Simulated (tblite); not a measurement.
# C₃H₁₁NOSi₂: geometry relaxation

- system: C₃H₁₁NOSi₂
- method: GFN2-xTB geometry optimisation, gas phase (tblite 0.8.0)

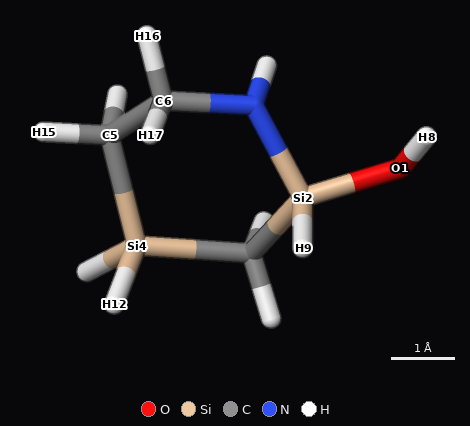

The input geometry (stick view, seen at a tilt; atoms are numbered from 1 in the order of the input).

Input:
```
{"job": {"xc": "GFN2-xTB", "basis": "xTB", "kind": "relax"}, "charge": 0, "multiplicity": 1}
O      2.845900     0.956300    -0.268400
Si     1.428400     0.411800     0.389500
C      1.069300    -1.365500     0.045400
Si    -0.765300    -1.538100     0.361000
C     -1.692400    -0.131300    -0.461800
C     -1.178800     1.257000    -0.071400
N      0.261600     1.411000    -0.334100
H      3.010700     1.907900    -0.116200
H      1.439500     0.703500     1.844100
H      1.642100    -2.041500     0.673100
H      1.274500    -1.605600    -1.004900
H     -1.043400    -1.533600     1.831400
H     -1.252200    -2.843200    -0.155500
H     -1.603600    -0.255500    -1.558300
H     -2.758800    -0.195900    -0.217600
H     -1.719300     2.023200    -0.625100
H     -1.383100     1.460500     0.993900
H      0.416000     1.385300    -1.336800
```

The first line tells a small driver script what to run in tblite; the rest is the geometry in Å.

Hardware: 1 CPU thread, shared host.

Launched with:
```bash
OMP_NUM_THREADS=1 python <driver script> task.json out
```

Log:
```
step      E/eV     max force
  0    -613.09964    1.919
  1    -613.20583    0.589
  2    -613.22447    0.350
  3    -613.24061    0.289
  4    -613.25361    0.323
  5    -613.26569    0.256
  6    -613.27327    0.192
  7    -613.27956    0.179
  8    -613.28604    0.204
  9    -613.29370    0.202
 10    -613.30062    0.179
 11    -613.30590    0.180
 12    -613.31040    0.175
 13    -613.31506    0.199
 14    -613.31903    0.124
 15    -613.32167    0.102
 16    -613.32353    0.099
 17    -613.32523    0.128
 18    -613.32674    0.096
 19    -613.32792    0.066
 20    -613.32881    0.064
 21    -613.32957    0.079
 22    -613.33031    0.078
 23    -613.33111    0.073
 24    -613.33205    0.073
 25    -613.33314    0.091
 26    -613.33427    0.092
 27    -613.33531    0.092
 28    -613.33627    0.078
 29    -613.33724    0.074
 30    -613.33807    0.076
 31    -613.33873    0.068
 32    -613.33930    0.074
 33    -613.33995    0.067
 34    -613.34070    0.080
 35    -613.34139    0.069
 36    -613.34188    0.062
 37    -613.34231    0.074
 38    -613.34276    0.057
 39    -613.34319    0.069
 40    -613.34352    0.061
 41    -613.34380    0.040
 42    -613.34413    0.050
 43    -613.34451    0.051
 44    -613.34482    0.046
 45    -613.34504    0.030
 46    -613.34521    0.034
 47    -613.34542    0.051
 48    -613.34564    0.052
 49    -613.34586    0.040
 50    -613.34605    0.033
 51    -613.34624    0.035
 52    -613.34645    0.039
 53    -613.34668    0.038
 54    -613.34691    0.037
 55    -613.34712    0.037
 56    -613.34732    0.039
 57    -613.34752    0.038
 58    -613.34771    0.034
 59    -613.34787    0.029
 60    -613.34801    0.027
 61    -613.34816    0.030
 62    -613.34832    0.032
 63    -613.34848    0.029
 64    -613.34860    0.022
 65    -613.34869    0.018
 66    -613.34876    0.021
 67    -613.34884    0.023
 68    -613.34891    0.018
 69    -613.34895    0.012
 70    -613.34898    0.014
 71    -613.34901    0.016
 72    -613.34904    0.014
 73    -613.34906    0.011
 74    -613.34908    0.010
 75    -613.34909    0.011
 76    -613.34911    0.015
 77    -613.34913    0.015
 78    -613.34916    0.010
 79    -613.34917    0.006
 80    -613.34918    0.008
 81    -613.34918    0.008
 82    -613.34919    0.007
 83    -613.34920    0.006
 84    -613.34921    0.006
 85    -613.34921    0.005
 86    -613.34921    0.005
 87    -613.34922    0.004
 88    -613.34922    0.004
 89    -613.34923    0.004
 90    -613.34923    0.004
 91    -613.34923    0.005
 92    -613.34924    0.006
 93    -613.34924    0.006
 94    -613.34925    0.005
 95    -613.34925    0.005
 96    -613.34926    0.005
 97    -613.34926    0.005
 98    -613.34926    0.005
 99    -613.34927    0.005
100    -613.34927    0.005
101    -613.34927    0.006
102    -613.34928    0.005
103    -613.34928    0.002
```

Trajectory as extended XYZ (Å, eV, eV/Å), 12 frames, from step=0 to step=103:
```
18
Properties=species:S:1:pos:R:3:forces:R:3 step=0 energy=-613.09964
O     2.8459    0.9563   -0.2684   -0.1850   0.6690   0.4120
Si    1.4284    0.4118    0.3895    1.3690   0.9710   0.9310
C     1.0693   -1.3655    0.0454    0.2890  -0.8180  -0.4410
Si   -0.7653   -1.5381    0.3610   -0.5140  -0.9930   0.8420
C    -1.6924   -0.1313   -0.4618   -0.3860   0.1960  -0.4600
C    -1.1788    1.2570   -0.0714    0.6150  -0.0830   0.1350
N     0.2616    1.4110   -0.3341   -1.4870   0.5270  -0.3890
H     3.0107    1.9079   -0.1162   -0.0890  -1.0650  -0.2500
H     1.4395    0.7035    1.8441   -0.0660  -0.0700  -0.2640
H     1.6421   -2.0415    0.6731    0.0290  -0.0590  -0.1400
H     1.2745   -1.6056   -1.0049    0.1110  -0.0440   0.2700
H    -1.0434   -1.5336    1.8314    0.0850   0.0790  -0.4030
H    -1.2522   -2.8432   -0.1555    0.0470   0.2250   0.0090
H    -1.6036   -0.2555   -1.5583   -0.1120   0.1730   0.3840
H    -2.7588   -0.1959   -0.2176    0.1450   0.0620  -0.1240
H    -1.7193    2.0232   -0.6251   -0.0070   0.1470  -0.2100
H    -1.3831    1.4605    0.9939    0.3460  -0.2400  -0.2610
H     0.4160    1.3853   -1.3368   -0.1890   0.3220  -0.0420
18
Properties=species:S:1:pos:R:3:forces:R:3 step=9 energy=-613.29370
O     2.8569    0.9322   -0.2086    0.0880  -0.1040  -0.0140
Si    1.4274    0.4588    0.4191    0.0240   0.1910   0.0280
C     1.0752   -1.3688    0.0611   -0.0520   0.0400   0.0120
Si   -0.7830   -1.5870    0.3798   -0.1390  -0.1010   0.1070
C    -1.7069   -0.1457   -0.4667    0.0550  -0.0810   0.0180
C    -1.1682    1.2383   -0.0766   -0.0480  -0.0380  -0.0360
N     0.2318    1.4362   -0.3673    0.0050  -0.0550   0.0200
H     3.0752    1.8601   -0.1777    0.0030  -0.0680  -0.0210
H     1.4107    0.7339    1.8653   -0.0970   0.0350  -0.1530
H     1.6702   -2.0531    0.6538    0.0200  -0.0030   0.1550
H     1.3088   -1.6010   -0.9731   -0.0020   0.0280  -0.1510
H    -1.0484   -1.5224    1.8351    0.0150  -0.0270  -0.1940
H    -1.2805   -2.8672   -0.1709    0.0540   0.1330   0.0660
H    -1.6230   -0.2492   -1.5511   -0.0040  -0.0070  -0.0120
H    -2.7736   -0.1746   -0.2359    0.0590  -0.0200   0.0120
H    -1.7335    2.0031   -0.6238   -0.0480   0.0430   0.1270
H    -1.3084    1.4010    0.9954   -0.0050  -0.0240  -0.0350
H     0.3605    1.5117   -1.3696    0.0730   0.0580   0.0720
18
Properties=species:S:1:pos:R:3:forces:R:3 step=18 energy=-613.32674
O     2.8939    0.8634   -0.1850   -0.0330  -0.0130  -0.0490
Si    1.4235    0.4836    0.4051   -0.0580   0.0450   0.0030
C     1.0724   -1.3463    0.0690   -0.0620  -0.0350   0.0130
Si   -0.7816   -1.5964    0.3734   -0.0900  -0.0200   0.0250
C    -1.7002   -0.1604   -0.4802    0.0340  -0.0340   0.0050
C    -1.1667    1.2213   -0.0742   -0.0150  -0.0240   0.0160
N     0.2274    1.4546   -0.3778   -0.0170   0.0130   0.0100
H     3.1349    1.7836   -0.2333    0.0420  -0.0050   0.0000
H     1.3312    0.8037    1.8313    0.0130   0.0340   0.0080
H     1.6632   -2.0117    0.6889    0.0420  -0.0180   0.0350
H     1.3158   -1.5806   -0.9650    0.0290  -0.0330  -0.0330
H    -1.0666   -1.5350    1.8175    0.0070  -0.0120  -0.0580
H    -1.2861   -2.8726   -0.1665    0.0650   0.0530   0.0160
H    -1.6275   -0.2654   -1.5647    0.0060   0.0320  -0.0090
H    -2.7634   -0.1954   -0.2341    0.0410   0.0080  -0.0270
H    -1.7680    2.0004   -0.5587    0.0370   0.0080   0.0200
H    -1.2783    1.3350    1.0066   -0.0160   0.0120   0.0190
H     0.3674    1.6247   -1.3640   -0.0240  -0.0110   0.0050
18
Properties=species:S:1:pos:R:3:forces:R:3 step=28 energy=-613.33627
O     2.8645    0.8282   -0.2457    0.0720  -0.0150  -0.0270
Si    1.4089    0.4948    0.3992    0.0060  -0.0110  -0.0540
C     1.0739   -1.3446    0.0880   -0.0600  -0.0260   0.0100
Si   -0.7832   -1.6004    0.3661   -0.0370   0.0240  -0.0150
C    -1.6904   -0.1569   -0.4920   -0.0130  -0.0130   0.0160
C    -1.1771    1.2224   -0.0529   -0.0320  -0.0250   0.0090
N     0.2097    1.4702   -0.3665   -0.0290   0.0450  -0.0020
H     3.1902    1.7226   -0.2433   -0.0030   0.0220   0.0020
H     1.3311    0.8625    1.8133    0.0470  -0.0090   0.0410
H     1.6653   -1.9945    0.7272   -0.0130   0.0200  -0.0010
H     1.3272   -1.6009   -0.9407    0.0430   0.0220   0.0380
H    -1.0894   -1.5479    1.8035   -0.0120  -0.0010  -0.0140
H    -1.2460   -2.8861   -0.1817    0.0030   0.0400  -0.0080
H    -1.5950   -0.2355   -1.5782    0.0080  -0.0050   0.0390
H    -2.7571   -0.1969   -0.2678   -0.0080  -0.0330  -0.0300
H    -1.7850    2.0084   -0.5170   -0.0030  -0.0110   0.0020
H    -1.2868    1.3152    1.0304    0.0050  -0.0140   0.0130
H     0.3305    1.6454   -1.3536    0.0250  -0.0080  -0.0200
18
Properties=species:S:1:pos:R:3:forces:R:3 step=37 energy=-613.34231
O     2.8576    0.8074   -0.2990    0.0220  -0.0090  -0.0330
Si    1.4097    0.5098    0.3822    0.0140  -0.0270  -0.0050
C     1.0661   -1.3328    0.1101   -0.0050  -0.0320   0.0060
Si   -0.7927   -1.5993    0.3606    0.0090   0.0120  -0.0260
C    -1.6941   -0.1570   -0.4976    0.0070   0.0020  -0.0180
C    -1.1917    1.2172   -0.0320   -0.0160  -0.0090  -0.0030
N     0.1912    1.4818   -0.3592   -0.0150   0.0050   0.0010
H     3.2309    1.6812   -0.2547    0.0050   0.0510  -0.0130
H     1.3910    0.8878    1.7940    0.0130   0.0190   0.0700
H     1.6452   -1.9662    0.7764    0.0000   0.0160   0.0220
H     1.3586   -1.6065   -0.9033   -0.0270  -0.0120   0.0110
H    -1.1247   -1.5576    1.7919   -0.0050  -0.0100  -0.0030
H    -1.2289   -2.8797   -0.2146   -0.0230  -0.0030  -0.0050
H    -1.5602   -0.2192   -1.5796   -0.0010  -0.0130  -0.0140
H    -2.7685   -0.2135   -0.3165    0.0210   0.0140   0.0210
H    -1.8111    2.0051   -0.4760   -0.0010   0.0150  -0.0030
H    -1.2884    1.2924    1.0540    0.0020  -0.0270   0.0020
H     0.3013    1.6556   -1.3483    0.0010   0.0070  -0.0070
18
Properties=species:S:1:pos:R:3:forces:R:3 step=46 energy=-613.34521
O     2.8522    0.8140   -0.3351    0.0060  -0.0070  -0.0070
Si    1.4187    0.5185    0.3804   -0.0090  -0.0300  -0.0140
C     1.0625   -1.3278    0.1319    0.0070  -0.0260  -0.0050
Si   -0.7994   -1.6009    0.3508    0.0190   0.0020  -0.0010
C    -1.6918   -0.1577   -0.5113   -0.0030  -0.0010  -0.0020
C    -1.1936    1.2098   -0.0256   -0.0100  -0.0050   0.0080
N     0.1878    1.4840   -0.3507   -0.0130   0.0050   0.0050
H     3.2415    1.6807   -0.2782   -0.0180   0.0200  -0.0150
H     1.4382    0.9032    1.7938   -0.0050   0.0100   0.0070
H     1.6341   -1.9478    0.8173   -0.0120  -0.0030   0.0140
H     1.3624   -1.6248   -0.8723    0.0170   0.0110   0.0010
H    -1.1485   -1.5714    1.7772   -0.0160  -0.0030   0.0210
H    -1.2414   -2.8735   -0.2374    0.0050  -0.0110  -0.0080
H    -1.5513   -0.2167   -1.5926   -0.0080   0.0140  -0.0040
H    -2.7659   -0.2145   -0.3318   -0.0030   0.0050  -0.0070
H    -1.8167    2.0057   -0.4508    0.0080   0.0030  -0.0110
H    -1.2901    1.2589    1.0616    0.0150   0.0070   0.0140
H     0.2925    1.6666   -1.3390    0.0210   0.0090   0.0030
18
Properties=species:S:1:pos:R:3:forces:R:3 step=56 energy=-613.34732
O     2.8436    0.8154   -0.3630    0.0090  -0.0160   0.0130
Si    1.4252    0.5130    0.3807   -0.0220  -0.0100  -0.0090
C     1.0636   -1.3359    0.1513    0.0040   0.0020   0.0060
Si   -0.8049   -1.6043    0.3408    0.0380  -0.0070  -0.0040
C    -1.6913   -0.1549   -0.5184    0.0020  -0.0080   0.0000
C    -1.1902    1.2059   -0.0180   -0.0090   0.0050   0.0110
N     0.1907    1.4792   -0.3406   -0.0110   0.0290   0.0010
H     3.2107    1.6931   -0.3263   -0.0010   0.0100  -0.0200
H     1.4626    0.9197    1.7885    0.0020  -0.0180   0.0050
H     1.6168   -1.9476    0.8596   -0.0130   0.0060   0.0020
H     1.3902   -1.6456   -0.8412   -0.0170   0.0010   0.0170
H    -1.1789   -1.5869    1.7633    0.0050   0.0030  -0.0090
H    -1.2369   -2.8759   -0.2586    0.0060   0.0000  -0.0110
H    -1.5487   -0.2003   -1.5998    0.0090  -0.0070  -0.0090
H    -2.7663   -0.2111   -0.3448   -0.0050   0.0050   0.0080
H    -1.8128    2.0070   -0.4331    0.0050   0.0140  -0.0100
H    -1.2817    1.2440    1.0699   -0.0080   0.0020   0.0230
H     0.2997    1.6915   -1.3218    0.0060  -0.0090  -0.0150
18
Properties=species:S:1:pos:R:3:forces:R:3 step=65 energy=-613.34869
O     2.8406    0.8089   -0.3694    0.0050  -0.0050  -0.0070
Si    1.4247    0.5114    0.3812    0.0010   0.0020   0.0050
C     1.0645   -1.3394    0.1680   -0.0010   0.0130  -0.0010
Si   -0.8050   -1.6074    0.3305    0.0110   0.0010   0.0080
C    -1.6862   -0.1496   -0.5206   -0.0050  -0.0080  -0.0050
C    -1.1894    1.2096   -0.0103   -0.0030  -0.0070   0.0060
N     0.1914    1.4878   -0.3312   -0.0040  -0.0120  -0.0040
H     3.1817    1.6979   -0.3844    0.0000  -0.0020  -0.0080
H     1.4767    0.9137    1.7893   -0.0100   0.0000   0.0120
H     1.6019   -1.9413    0.8967    0.0020   0.0110  -0.0140
H     1.4055   -1.6650   -0.8139    0.0030  -0.0020   0.0100
H    -1.1953   -1.5974    1.7479   -0.0010  -0.0090   0.0050
H    -1.2219   -2.8763   -0.2862   -0.0050   0.0150  -0.0040
H    -1.5395   -0.1905   -1.6016    0.0060   0.0070  -0.0130
H    -2.7616   -0.2082   -0.3508   -0.0100   0.0050   0.0030
H    -1.8118    2.0135   -0.4214    0.0020  -0.0060  -0.0020
H    -1.2825    1.2396    1.0780   -0.0010   0.0060   0.0110
H     0.2974    1.6992   -1.3135    0.0100  -0.0090   0.0000
18
Properties=species:S:1:pos:R:3:forces:R:3 step=74 energy=-613.34908
O     2.8394    0.8060   -0.3717    0.0010  -0.0040   0.0020
Si    1.4260    0.5124    0.3851   -0.0010  -0.0010   0.0000
C     1.0660   -1.3378    0.1732   -0.0040   0.0000   0.0030
Si   -0.8040   -1.6060    0.3292    0.0000  -0.0050   0.0020
C    -1.6865   -0.1483   -0.5208    0.0020   0.0000  -0.0020
C    -1.1894    1.2093   -0.0072   -0.0020   0.0020   0.0000
N     0.1917    1.4863   -0.3282   -0.0010   0.0000  -0.0010
H     3.1740    1.6968   -0.4083    0.0010   0.0030  -0.0010
H     1.4749    0.9123    1.7944    0.0020   0.0070  -0.0010
H     1.6017   -1.9356    0.9062   -0.0010  -0.0040  -0.0070
H     1.4109   -1.6682   -0.8057    0.0040   0.0060   0.0070
H    -1.1992   -1.6067    1.7454    0.0000  -0.0030   0.0020
H    -1.2201   -2.8692   -0.2981   -0.0040  -0.0020  -0.0050
H    -1.5363   -0.1846   -1.6017    0.0010  -0.0040  -0.0050
H    -2.7627   -0.2063   -0.3543    0.0030   0.0000   0.0050
H    -1.8107    2.0133   -0.4192   -0.0010   0.0050   0.0020
H    -1.2835    1.2393    1.0813    0.0020   0.0040   0.0000
H     0.2991    1.6934   -1.3113   -0.0010  -0.0050   0.0000
18
Properties=species:S:1:pos:R:3:forces:R:3 step=84 energy=-613.34921
O     2.8395    0.8041   -0.3694    0.0000  -0.0010   0.0020
Si    1.4259    0.5134    0.3884    0.0000  -0.0010  -0.0010
C     1.0659   -1.3371    0.1761   -0.0020   0.0000   0.0000
Si   -0.8043   -1.6075    0.3284    0.0000   0.0000   0.0000
C    -1.6856   -0.1477   -0.5197   -0.0010   0.0010   0.0010
C    -1.1885    1.2101   -0.0066   -0.0020   0.0020   0.0000
N     0.1926    1.4863   -0.3285   -0.0020  -0.0030   0.0000
H     3.1698    1.6961   -0.4161    0.0020   0.0020   0.0010
H     1.4746    0.9191    1.7961    0.0010   0.0010  -0.0030
H     1.6009   -1.9379    0.9072    0.0000   0.0030  -0.0020
H     1.4134   -1.6634   -0.8032   -0.0020  -0.0010   0.0030
H    -1.1999   -1.6140    1.7446   -0.0010  -0.0020  -0.0030
H    -1.2226   -2.8669   -0.3059    0.0030   0.0000   0.0000
H    -1.5360   -0.1848   -1.6008   -0.0010   0.0000   0.0010
H    -2.7617   -0.2057   -0.3523    0.0000   0.0010   0.0020
H    -1.8096    2.0147   -0.4182   -0.0010   0.0010  -0.0040
H    -1.2825    1.2414    1.0818    0.0060  -0.0020   0.0010
H     0.2993    1.6860   -1.3134    0.0000  -0.0020   0.0020
18
Properties=species:S:1:pos:R:3:forces:R:3 step=93 energy=-613.34924
O     2.8405    0.8033   -0.3682   -0.0010  -0.0040  -0.0020
Si    1.4261    0.5141    0.3887    0.0000   0.0000   0.0000
C     1.0652   -1.3363    0.1779    0.0010   0.0010   0.0000
Si   -0.8050   -1.6081    0.3269    0.0030  -0.0010   0.0020
C    -1.6867   -0.1472   -0.5189    0.0020   0.0030   0.0020
C    -1.1880    1.2102   -0.0062    0.0000   0.0020   0.0010
N     0.1928    1.4858   -0.3297    0.0000  -0.0020  -0.0030
H     3.1700    1.6954   -0.4182    0.0030   0.0040   0.0010
H     1.4751    0.9238    1.7951   -0.0010  -0.0020   0.0000
H     1.6000   -1.9360    0.9100   -0.0030   0.0000  -0.0020
H     1.4133   -1.6637   -0.8009    0.0020   0.0000   0.0040
H    -1.2029   -1.6194    1.7423   -0.0010   0.0000   0.0000
H    -1.2189   -2.8672   -0.3108    0.0000   0.0010  -0.0020
H    -1.5381   -0.1837   -1.6002   -0.0060  -0.0010   0.0020
H    -2.7626   -0.2046   -0.3496    0.0030   0.0000  -0.0020
H    -1.8092    2.0151   -0.4172    0.0000   0.0000   0.0000
H    -1.2793    1.2416    1.0824   -0.0020  -0.0020   0.0000
H     0.2990    1.6831   -1.3150   -0.0010   0.0000  -0.0030
18
Properties=species:S:1:pos:R:3:forces:R:3 step=103 energy=-613.34928
O     2.8412    0.8039   -0.3690   -0.0010  -0.0020   0.0000
Si    1.4267    0.5150    0.3878   -0.0010   0.0000   0.0010
C     1.0656   -1.3355    0.1799    0.0000   0.0000  -0.0010
Si   -0.8048   -1.6081    0.3258    0.0010  -0.0020  -0.0010
C    -1.6879   -0.1465   -0.5174    0.0000   0.0000   0.0010
C    -1.1872    1.2107   -0.0062    0.0000   0.0010   0.0000
N     0.1931    1.4850   -0.3325    0.0000   0.0000   0.0000
H     3.1721    1.6956   -0.4171    0.0010   0.0010   0.0010
H     1.4747    0.9251    1.7942    0.0000   0.0010  -0.0010
H     1.5985   -1.9349    0.9135    0.0010   0.0020   0.0000
H     1.4158   -1.6640   -0.7977    0.0010  -0.0020   0.0010
H    -1.2067   -1.6247    1.7401    0.0020   0.0010  -0.0010
H    -1.2154   -2.8658   -0.3168   -0.0020   0.0000  -0.0010
H    -1.5435   -0.1833   -1.5992   -0.0020   0.0000   0.0000
H    -2.7632   -0.2031   -0.3447    0.0000  -0.0010  -0.0010
H    -1.8085    2.0159   -0.4163   -0.0010   0.0010   0.0000
H    -1.2767    1.2419    1.0825    0.0000   0.0010   0.0010
H     0.2977    1.6791   -1.3186    0.0020   0.0000   0.0000
```

Results in brief:

```csv
quantity,value
outcome,converged
total energy,−613.3493 eV
wall time,0.76 s
peak memory,0.18 GiB
```

Hardware used: one thread of Intel Xeon Platinum 8488C. The machine was shared with other jobs.
